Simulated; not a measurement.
## Molecular dynamics, with input and output: GeH₃OF (part 1 of 2)

GeH₃OF, computed with RHF/def2-TZVP.

It belongs to a series of runs on one base structure; here: dynamics from the start. Figures and captions count atoms from 1; the log counts them from 0 in places.

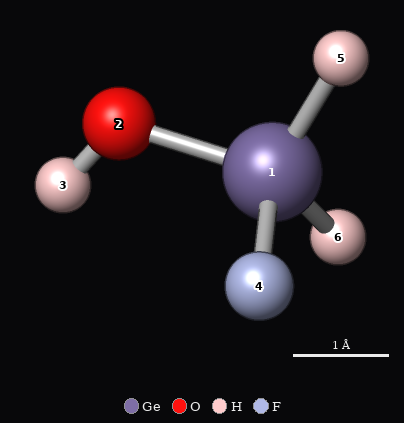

Fig. 1: The input geometry (ball-and-stick view, seen at a tilt; atoms are numbered from 1 in the order of the input). Sticks mark near contacts. Bond lengths as drawn: F–Ge 1.71 Å, Ge–H 1.52 to 1.53 Å, Ge–O 1.74 Å and H–O 0.94 Å.

Results in brief

| quantity | value |
| --- | --- |
| outcome | finished |
| mean temperature over the second half | 310 K |
| trajectory | 100 steps, 25 fs |
| ensemble | nvt_nose_hoover |
| temperature in the input | 500.0 K |
| time step | 0.25 fs |
| potential energy (last step) | −61267.9387 eV |
| mean-field energy (last step) | −61267.9387 eV |
| largest force (length of the vector) (last step) | 1.116 eV/Å |
| hardware | 2 threads of Arm Neoverse V1, 24 GiB of memory available, shared host |
| wall time | 3.1 min (CPU time 4.1 min) |
| peak memory | 0.24 GiB |

So short a trajectory is not equilibrated. The temperature stays far from the 500 K of the thermostat over the second half: the run isn't equilibrated.

Input
```yaml
crystal:
  periodic: [false, false, false]
  atoms:
    - { symbol: Ge, position_ang: [-0.179605, 0.044496, -0.041647] }
    - { symbol: O, position_ang: [-0.485384, 0.203172, 1.663503] }
    - { symbol: H, position_ang: [-0.236925, -0.514091, 2.220214] }
    - { symbol: F, position_ang: [1.512531, -0.133924, -0.237245] }
    - { symbol: H, position_ang: [-0.598936, 1.348107, -0.702588] }
    - { symbol: H, position_ang: [-0.796982, -1.22916, -0.616937] }
basis:
  gaussian: { orbitals: def2-TZVP }
hamiltonian:
  xc: hf
md:
  timestep: 0.25
  n_steps: 100
  ensemble: nvt_nose_hoover
  temperature: 500.0
  initial_velocities: maxwell_boltzmann
  seed: 825196
```

Command:
```bash
dft run input.yaml --threads 2 --pin off --max-ram 3072MiB --backend cpu --events-out ev --progress --plain --runs-dir out
```

The program's output
```
Engine: dft, aarch64-unknown-linux-gnu
Functional definition: HF
  exchange = exact_x
  correlation = 0
976 factors; their error is unknown
mean field evaluation 1: about -61263.6010 eV, gradient 4.4e1 eV
mean field evaluation 2: about -61265.5793 eV, gradient 3.0e1 eV
mean field evaluation 4: about -61266.8638 eV, gradient 8.7e-1 eV
mean field evaluation 8: about -61268.0562 eV, gradient 5.3e-1 eV
mean field -61268.05642429 eV, -2251.5595446126 hartree, gradient 1.6e-5 eV, S^2 0.000000; 0 other end points of the search recorded, 0 dependent functions left out
the calculation of the forces begins
reference -61268.05642429 eV, -2251.5595446126 hartree; 26, 26 occupied and 102, 102 virtual orbitals, 976 factors
md step     0: t =     0.00 fs  T =   500.0 K  F+E_penalty+E_count = -61268.05642429 eV  E_kin = 0.258520 eV  conserved = -61267.79790430 eV  (33 SCF iters)
these checks for a lower state are left out or cut short: starts, cluster_reference, orbital_swaps, neighbouring_geometries, increment
976 factors; their error is unknown
mean field evaluation 16: about -61266.8653 eV, gradient 1.1e-3 eV
mean field -61268.05613149 eV, -2251.5595338522 hartree, gradient 1.7e-5 eV, S^2 0.000000; 0 other end points of the search recorded, 0 dependent functions left out
the calculation of the forces begins
reference -61268.05613149 eV, -2251.5595338522 hartree; 26, 26 occupied and 102, 102 virtual orbitals, 976 factors
md step     1: t =     0.25 fs  T =   499.4 K  F+E_penalty+E_count = -61268.05613149 eV  E_kin = 0.258225 eV  conserved = -61267.79790682 eV  (30 SCF iters)
[... from here on the SCF iterations and repeated set-up lines of each step are left out, up to the last step ...]
md step     2: t =     0.50 fs  T =   497.7 K  F+E_penalty+E_count = -61268.05522028 eV  E_kin = 0.257312 eV  conserved = -61267.79790782 eV  (30 SCF iters)
md step     3: t =     0.75 fs  T =   494.7 K  F+E_penalty+E_count = -61268.05369069 eV  E_kin = 0.255784 eV  conserved = -61267.79790686 eV  (30 SCF iters)
md step     4: t =     1.00 fs  T =   490.6 K  F+E_penalty+E_count = -61268.05157453 eV  E_kin = 0.253671 eV  conserved = -61267.79790389 eV  (30 SCF iters)
md step     5: t =     1.25 fs  T =   485.5 K  F+E_penalty+E_count = -61268.04893649 eV  E_kin = 0.251038 eV  conserved = -61267.79789894 eV  (30 SCF iters)
md step     6: t =     1.50 fs  T =   479.6 K  F+E_penalty+E_count = -61268.04587178 eV  E_kin = 0.247980 eV  conserved = -61267.79789240 eV  (30 SCF iters)
md step     7: t =     1.75 fs  T =   473.1 K  F+E_penalty+E_count = -61268.04249959 eV  E_kin = 0.244615 eV  conserved = -61267.79788484 eV  (30 SCF iters)
md step     8: t =     2.00 fs  T =   466.3 K  F+E_penalty+E_count = -61268.03895371 eV  E_kin = 0.241078 eV  conserved = -61267.79787693 eV  (30 SCF iters)
md step     9: t =     2.25 fs  T =   459.4 K  F+E_penalty+E_count = -61268.03537134 eV  E_kin = 0.237504 eV  conserved = -61267.79786939 eV  (30 SCF iters)
md step    10: t =     2.50 fs  T =   452.6 K  F+E_penalty+E_count = -61268.03188128 eV  E_kin = 0.234021 eV  conserved = -61267.79786290 eV  (30 SCF iters)
md step    11: t =     2.75 fs  T =   446.3 K  F+E_penalty+E_count = -61268.02859290 eV  E_kin = 0.230739 eV  conserved = -61267.79785801 eV  (30 SCF iters)
md step    12: t =     3.00 fs  T =   440.5 K  F+E_penalty+E_count = -61268.02558708 eV  E_kin = 0.227737 eV  conserved = -61267.79785511 eV  (30 SCF iters)
md step    13: t =     3.25 fs  T =   435.3 K  F+E_penalty+E_count = -61268.02291002 eV  E_kin = 0.225063 eV  conserved = -61267.79785437 eV  (30 SCF iters)
md step    14: t =     3.50 fs  T =   430.8 K  F+E_penalty+E_count = -61268.02057052 eV  E_kin = 0.222724 eV  conserved = -61267.79785573 eV  (29 SCF iters)
md step    15: t =     3.75 fs  T =   426.8 K  F+E_penalty+E_count = -61268.01854108 eV  E_kin = 0.220694 eV  conserved = -61267.79785889 eV  (29 SCF iters)
md step    16: t =     4.00 fs  T =   423.4 K  F+E_penalty+E_count = -61268.01676258 eV  E_kin = 0.218914 eV  conserved = -61267.79786339 eV  (30 SCF iters)
md step    17: t =     4.25 fs  T =   420.3 K  F+E_penalty+E_count = -61268.01515218 eV  E_kin = 0.217302 eV  conserved = -61267.79786861 eV  (30 SCF iters)
md step    18: t =     4.50 fs  T =   417.3 K  F+E_penalty+E_count = -61268.01361343 eV  E_kin = 0.215761 eV  conserved = -61267.79787385 eV  (30 SCF iters)
md step    19: t =     4.75 fs  T =   414.3 K  F+E_penalty+E_count = -61268.01204745 eV  E_kin = 0.214195 eV  conserved = -61267.79787847 eV  (30 SCF iters)
md step    20: t =     5.00 fs  T =   411.0 K  F+E_penalty+E_count = -61268.01036403 eV  E_kin = 0.212512 eV  conserved = -61267.79788189 eV  (30 SCF iters)
md step    21: t =     5.25 fs  T =   407.4 K  F+E_penalty+E_count = -61268.00849088 eV  E_kin = 0.210642 eV  conserved = -61267.79788372 eV  (52 SCF iters)
md step    22: t =     5.50 fs  T =   403.3 K  F+E_penalty+E_count = -61268.00638034 eV  E_kin = 0.208537 eV  conserved = -61267.79788386 eV  (30 SCF iters)
md step    23: t =     5.75 fs  T =   398.8 K  F+E_penalty+E_count = -61268.00401207 eV  E_kin = 0.206176 eV  conserved = -61267.79788241 eV  (30 SCF iters)
md step    24: t =     6.00 fs  T =   393.7 K  F+E_penalty+E_count = -61268.00139189 eV  E_kin = 0.203565 eV  conserved = -61267.79787971 eV  (30 SCF iters)
md step    25: t =     6.25 fs  T =   388.2 K  F+E_penalty+E_count = -61267.99854691 eV  E_kin = 0.200730 eV  conserved = -61267.79787631 eV  (29 SCF iters)
md step    26: t =     6.50 fs  T =   382.4 K  F+E_penalty+E_count = -61267.99551789 eV  E_kin = 0.197712 eV  conserved = -61267.79787280 eV  (29 SCF iters)
md step    27: t =     6.75 fs  T =   376.3 K  F+E_penalty+E_count = -61267.99235028 eV  E_kin = 0.194555 eV  conserved = -61267.79786972 eV  (30 SCF iters)
md step    28: t =     7.00 fs  T =   370.0 K  F+E_penalty+E_count = -61267.98908597 eV  E_kin = 0.191301 eV  conserved = -61267.79786751 eV  (30 SCF iters)
md step    29: t =     7.25 fs  T =   363.6 K  F+E_penalty+E_count = -61267.98575689 eV  E_kin = 0.187982 eV  conserved = -61267.79786632 eV  (30 SCF iters)
md step    30: t =     7.50 fs  T =   357.1 K  F+E_penalty+E_count = -61267.98238225 eV  E_kin = 0.184616 eV  conserved = -61267.79786615 eV  (30 SCF iters)
md step    31: t =     7.75 fs  T =   350.5 K  F+E_penalty+E_count = -61267.97896917 eV  E_kin = 0.181212 eV  conserved = -61267.79786667 eV  (30 SCF iters)
md step    32: t =     8.00 fs  T =   343.8 K  F+E_penalty+E_count = -61267.97551714 eV  E_kin = 0.177770 eV  conserved = -61267.79786744 eV  (30 SCF iters)
md step    33: t =     8.25 fs  T =   337.1 K  F+E_penalty+E_count = -61267.97202467 eV  E_kin = 0.174287 eV  conserved = -61267.79786792 eV  (30 SCF iters)
md step    34: t =     8.50 fs  T =   330.3 K  F+E_penalty+E_count = -61267.96849692 eV  E_kin = 0.170771 eV  conserved = -61267.79786764 eV  (30 SCF iters)
md step    35: t =     8.75 fs  T =   323.5 K  F+E_penalty+E_count = -61267.96495255 eV  E_kin = 0.167239 eV  conserved = -61267.79786623 eV  (30 SCF iters)
md step    36: t =     9.00 fs  T =   316.7 K  F+E_penalty+E_count = -61267.96142854 eV  E_kin = 0.163730 eV  conserved = -61267.79786361 eV  (30 SCF iters)
md step    37: t =     9.25 fs  T =   310.0 K  F+E_penalty+E_count = -61267.95798152 eV  E_kin = 0.160300 eV  conserved = -61267.79785969 eV  (30 SCF iters)
md step    38: t =     9.50 fs  T =   303.7 K  F+E_penalty+E_count = -61267.95468656 eV  E_kin = 0.157022 eV  conserved = -61267.79785504 eV  (30 SCF iters)
md step    39: t =     9.75 fs  T =   297.8 K  F+E_penalty+E_count = -61267.95163120 eV  E_kin = 0.153986 eV  conserved = -61267.79784998 eV  (30 SCF iters)
md step    40: t =    10.00 fs  T =   292.6 K  F+E_penalty+E_count = -61267.94890838 eV  E_kin = 0.151282 eV  conserved = -61267.79784504 eV  (30 SCF iters)
md step    41: t =    10.25 fs  T =   288.2 K  F+E_penalty+E_count = -61267.94660726 eV  E_kin = 0.148999 eV  conserved = -61267.79784080 eV  (31 SCF iters)
md step    42: t =    10.50 fs  T =   284.7 K  F+E_penalty+E_count = -61267.94480384 eV  E_kin = 0.147214 eV  conserved = -61267.79783777 eV  (31 SCF iters)
md step    43: t =    10.75 fs  T =   282.3 K  F+E_penalty+E_count = -61267.94355249 eV  E_kin = 0.145980 eV  conserved = -61267.79783635 eV  (30 SCF iters)
md step    44: t =    11.00 fs  T =   281.1 K  F+E_penalty+E_count = -61267.94287948 eV  E_kin = 0.145323 eV  conserved = -61267.79783678 eV  (30 SCF iters)
md step    45: t =    11.25 fs  T =   280.9 K  F+E_penalty+E_count = -61267.94277900 eV  E_kin = 0.145238 eV  conserved = -61267.79783911 eV  (31 SCF iters)
md step    46: t =    11.50 fs  T =   281.8 K  F+E_penalty+E_count = -61267.94321251 eV  E_kin = 0.145685 eV  conserved = -61267.79784319 eV  (30 SCF iters)
md step    47: t =    11.75 fs  T =   283.5 K  F+E_penalty+E_count = -61267.94411116 eV  E_kin = 0.146598 eV  conserved = -61267.79784868 eV  (30 SCF iters)
md step    48: t =    12.00 fs  T =   286.0 K  F+E_penalty+E_count = -61267.94538142 eV  E_kin = 0.147881 eV  conserved = -61267.79785510 eV  (30 SCF iters)
md step    49: t =    12.25 fs  T =   289.0 K  F+E_penalty+E_count = -61267.94691305 eV  E_kin = 0.149427 eV  conserved = -61267.79786182 eV  (31 SCF iters)
md step    50: t =    12.50 fs  T =   292.3 K  F+E_penalty+E_count = -61267.94858901 eV  E_kin = 0.151119 eV  conserved = -61267.79786824 eV  (30 SCF iters)
md step    51: t =    12.75 fs  T =   295.6 K  F+E_penalty+E_count = -61267.95029578 eV  E_kin = 0.152843 eV  conserved = -61267.79787374 eV  (30 SCF iters)
md step    52: t =    13.00 fs  T =   298.8 K  F+E_penalty+E_count = -61267.95193325 eV  E_kin = 0.154501 eV  conserved = -61267.79787785 eV  (30 SCF iters)
md step    53: t =    13.25 fs  T =   301.7 K  F+E_penalty+E_count = -61267.95342284 eV  E_kin = 0.156013 eV  conserved = -61267.79788028 eV  (30 SCF iters)
md step    54: t =    13.50 fs  T =   304.3 K  F+E_penalty+E_count = -61267.95471273 eV  E_kin = 0.157328 eV  conserved = -61267.79788100 eV  (31 SCF iters)
md step    55: t =    13.75 fs  T =   306.4 K  F+E_penalty+E_count = -61267.95577940 eV  E_kin = 0.158423 eV  conserved = -61267.79788004 eV  (30 SCF iters)
md step    56: t =    14.00 fs  T =   308.1 K  F+E_penalty+E_count = -61267.95662596 eV  E_kin = 0.159300 eV  conserved = -61267.79787785 eV  (52 SCF iters)
md step    57: t =    14.25 fs  T =   309.4 K  F+E_penalty+E_count = -61267.95727651 eV  E_kin = 0.159982 eV  conserved = -61267.79787497 eV  (31 SCF iters)
md step    58: t =    14.50 fs  T =   310.4 K  F+E_penalty+E_count = -61267.95776818 eV  E_kin = 0.160507 eV  conserved = -61267.79787196 eV  (31 SCF iters)
md step    59: t =    14.75 fs  T =   311.2 K  F+E_penalty+E_count = -61267.95814240 eV  E_kin = 0.160914 eV  conserved = -61267.79786937 eV  (31 SCF iters)
md step    60: t =    15.00 fs  T =   311.9 K  F+E_penalty+E_count = -61267.95843656 eV  E_kin = 0.161242 eV  conserved = -61267.79786762 eV  (31 SCF iters)
md step    61: t =    15.25 fs  T =   312.4 K  F+E_penalty+E_count = -61267.95867769 eV  E_kin = 0.161516 eV  conserved = -61267.79786688 eV  (30 SCF iters)
md step    62: t =    15.50 fs  T =   312.8 K  F+E_penalty+E_count = -61267.95887953 eV  E_kin = 0.161751 eV  conserved = -61267.79786711 eV  (30 SCF iters)
md step    63: t =    15.75 fs  T =   313.2 K  F+E_penalty+E_count = -61267.95904288 eV  E_kin = 0.161947 eV  conserved = -61267.79786808 eV  (30 SCF iters)
md step    64: t =    16.00 fs  T =   313.5 K  F+E_penalty+E_count = -61267.95915938 eV  E_kin = 0.162097 eV  conserved = -61267.79786939 eV  (30 SCF iters)
md step    65: t =    16.25 fs  T =   313.7 K  F+E_penalty+E_count = -61267.95921731 eV  E_kin = 0.162190 eV  conserved = -61267.79787057 eV  (30 SCF iters)
md step    66: t =    16.50 fs  T =   313.7 K  F+E_penalty+E_count = -61267.95920833 eV  E_kin = 0.162216 eV  conserved = -61267.79787122 eV  (30 SCF iters)
md step    67: t =    16.75 fs  T =   313.7 K  F+E_penalty+E_count = -61267.95913342 eV  E_kin = 0.162179 eV  conserved = -61267.79787106 eV  (30 SCF iters)
md step    68: t =    17.00 fs  T =   313.5 K  F+E_penalty+E_count = -61267.95900694 eV  E_kin = 0.162091 eV  conserved = -61267.79786999 eV  (30 SCF iters)
md step    69: t =    17.25 fs  T =   313.3 K  F+E_penalty+E_count = -61267.95885779 eV  E_kin = 0.161983 eV  conserved = -61267.79786810 eV  (30 SCF iters)
md step    70: t =    17.50 fs  T =   313.1 K  F+E_penalty+E_count = -61267.95872761 eV  E_kin = 0.161894 eV  conserved = -61267.79786567 eV  (31 SCF iters)
md step    71: t =    17.75 fs  T =   313.1 K  F+E_penalty+E_count = -61267.95866613 eV  E_kin = 0.161876 eV  conserved = -61267.79786308 eV  (30 SCF iters)
md step    72: t =    18.00 fs  T =   313.3 K  F+E_penalty+E_count = -61267.95872461 eV  E_kin = 0.161978 eV  conserved = -61267.79786082 eV  (31 SCF iters)
md step    73: t =    18.25 fs  T =   313.8 K  F+E_penalty+E_count = -61267.95894818 eV  E_kin = 0.162244 eV  conserved = -61267.79785933 eV  (30 SCF iters)
md step    74: t =    18.50 fs  T =   314.7 K  F+E_penalty+E_count = -61267.95936840 eV  E_kin = 0.162708 eV  conserved = -61267.79785899 eV  (30 SCF iters)
md step    75: t =    18.75 fs  T =   316.0 K  F+E_penalty+E_count = -61267.95999690 eV  E_kin = 0.163379 eV  conserved = -61267.79786007 eV  (30 SCF iters)
md step    76: t =    19.00 fs  T =   317.7 K  F+E_penalty+E_count = -61267.96082114 eV  E_kin = 0.164245 eV  conserved = -61267.79786268 eV  (30 SCF iters)
md step    77: t =    19.25 fs  T =   319.6 K  F+E_penalty+E_count = -61267.96180265 eV  E_kin = 0.165268 eV  conserved = -61267.79786671 eV  (31 SCF iters)
md step    78: t =    19.50 fs  T =   321.8 K  F+E_penalty+E_count = -61267.96287836 eV  E_kin = 0.166385 eV  conserved = -61267.79787191 eV  (30 SCF iters)
md step    79: t =    19.75 fs  T =   324.0 K  F+E_penalty+E_count = -61267.96396471 eV  E_kin = 0.167513 eV  conserved = -61267.79787787 eV  (30 SCF iters)
md step    80: t =    20.00 fs  T =   326.0 K  F+E_penalty+E_count = -61267.96496434 eV  E_kin = 0.168556 eV  conserved = -61267.79788404 eV  (31 SCF iters)
md step    81: t =    20.25 fs  T =   327.7 K  F+E_penalty+E_count = -61267.96577476 eV  E_kin = 0.169410 eV  conserved = -61267.79788983 eV  (29 SCF iters)
md step    82: t =    20.50 fs  T =   328.8 K  F+E_penalty+E_count = -61267.96629822 eV  E_kin = 0.169980 eV  conserved = -61267.79789468 eV  (30 SCF iters)
md step    83: t =    20.75 fs  T =   329.1 K  F+E_penalty+E_count = -61267.96645138 eV  E_kin = 0.170181 eV  conserved = -61267.79789794 eV  (30 SCF iters)
md step    84: t =    21.00 fs  T =   328.7 K  F+E_penalty+E_count = -61267.96617453 eV  E_kin = 0.169955 eV  conserved = -61267.79789924 eV  (31 SCF iters)
md step    85: t =    21.25 fs  T =   327.4 K  F+E_penalty+E_count = -61267.96543811 eV  E_kin = 0.169273 eV  conserved = -61267.79789838 eV  (30 SCF iters)
md step    86: t =    21.50 fs  T =   325.2 K  F+E_penalty+E_count = -61267.96424650 eV  E_kin = 0.168138 eV  conserved = -61267.79789542 eV  (31 SCF iters)
md step    87: t =    21.75 fs  T =   322.2 K  F+E_penalty+E_count = -61267.96263787 eV  E_kin = 0.166588 eV  conserved = -61267.79789060 eV  (30 SCF iters)
md step    88: t =    22.00 fs  T =   318.5 K  F+E_penalty+E_count = -61267.96068038 eV  E_kin = 0.164691 eV  conserved = -61267.79788442 eV  (30 SCF iters)
md step    89: t =    22.25 fs  T =   314.4 K  F+E_penalty+E_count = -61267.95846466 eV  E_kin = 0.162536 eV  conserved = -61267.79787754 eV  (31 SCF iters)
md step    90: t =    22.50 fs  T =   309.9 K  F+E_penalty+E_count = -61267.95609389 eV  E_kin = 0.160226 eV  conserved = -61267.79787067 eV  (31 SCF iters)
md step    91: t =    22.75 fs  T =   305.3 K  F+E_penalty+E_count = -61267.95367255 eV  E_kin = 0.157865 eV  conserved = -61267.79786452 eV  (53 SCF iters)
md step    92: t =    23.00 fs  T =   300.8 K  F+E_penalty+E_count = -61267.95129581 eV  E_kin = 0.155548 eV  conserved = -61267.79785963 eV  (30 SCF iters)
md step    93: t =    23.25 fs  T =   296.6 K  F+E_penalty+E_count = -61267.94904089 eV  E_kin = 0.153350 eV  conserved = -61267.79785636 eV  (30 SCF iters)
md step    94: t =    23.50 fs  T =   292.7 K  F+E_penalty+E_count = -61267.94696187 eV  E_kin = 0.151327 eV  conserved = -61267.79785476 eV  (30 SCF iters)
md step    95: t =    23.75 fs  T =   289.2 K  F+E_penalty+E_count = -61267.94508848 eV  E_kin = 0.149508 eV  conserved = -61267.79785466 eV  (30 SCF iters)
md step    96: t =    24.00 fs  T =   286.1 K  F+E_penalty+E_count = -61267.94342878 eV  E_kin = 0.147902 eV  conserved = -61267.79785566 eV  (30 SCF iters)
md step    97: t =    24.25 fs  T =   283.3 K  F+E_penalty+E_count = -61267.94197511 eV  E_kin = 0.146502 eV  conserved = -61267.79785725 eV  (31 SCF iters)
md step    98: t =    24.50 fs  T =   281.0 K  F+E_penalty+E_count = -61267.94071172 eV  E_kin = 0.145292 eV  conserved = -61267.79785890 eV  (31 SCF iters)
md step    99: t =    24.75 fs  T =   279.0 K  F+E_penalty+E_count = -61267.93962277 eV  E_kin = 0.144258 eV  conserved = -61267.79786014 eV  (30 SCF iters)
these checks for a lower state are left out or cut short: starts, cluster_reference, orbital_swaps, neighbouring_geometries, increment
976 factors; their error is unknown
mean field evaluation 672: about -61267.9387 eV, gradient 2.6e-4 eV
mean field -61267.93869928 eV, -2251.5552182981 hartree, gradient 1.7e-5 eV, S^2 0.000000; 0 other end points of the search recorded, 0 dependent functions left out
the calculation of the forces begins
reference -61267.93869928 eV, -2251.5552182981 hartree; 26, 26 occupied and 102, 102 virtual orbitals, 976 factors
976 factors; their error is unknown
mean field -61267.93869928 eV, -2251.5552182981 hartree, gradient 1.7e-5 eV, S^2 0.000000; 1 other end points of the search recorded, 0 dependent functions left out
the calculation of the forces begins
reference -61267.93869928 eV, -2251.5552182981 hartree; 26, 26 occupied and 102, 102 virtual orbitals, 976 factors
md step   100: t =    25.00 fs  T =   277.3 K  F+E_penalty+E_count = -61267.93869928 eV  E_kin = 0.143390 eV  conserved = -61267.79786069 eV  (53 SCF iters)
```
